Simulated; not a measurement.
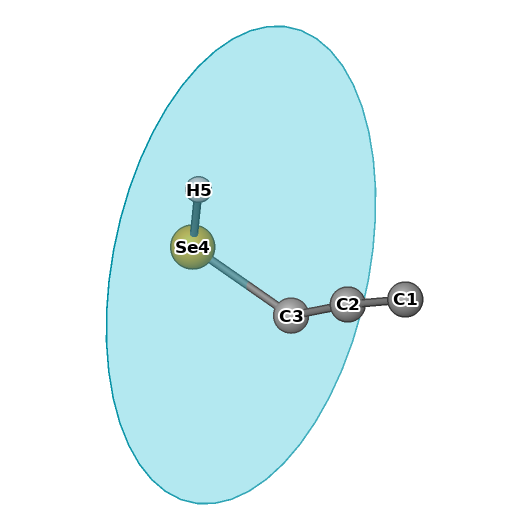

A disc through the centre of mass is drawn in. Distant atoms are faded towards the background colour. State: charge −1, singlet. The computed structure is the end point of a PBE0-D4/def2-TZVPD optimisation. No frequency run is at hand to confirm it as a minimum.

Is the plane of the disc a mirror plane of the structure?

Answer. No. The point group is Cs, with 1 mirror plane, and this plane isn't one of its mirror planes.

Cost: a run of the PBE0-D4/def2-TZVPD calculation behind this (5 atoms in its input) took 68 s on 2 threads of Intel Xeon Platinum 8259CL. The host was shared, so the time is rough. The program was a development build.
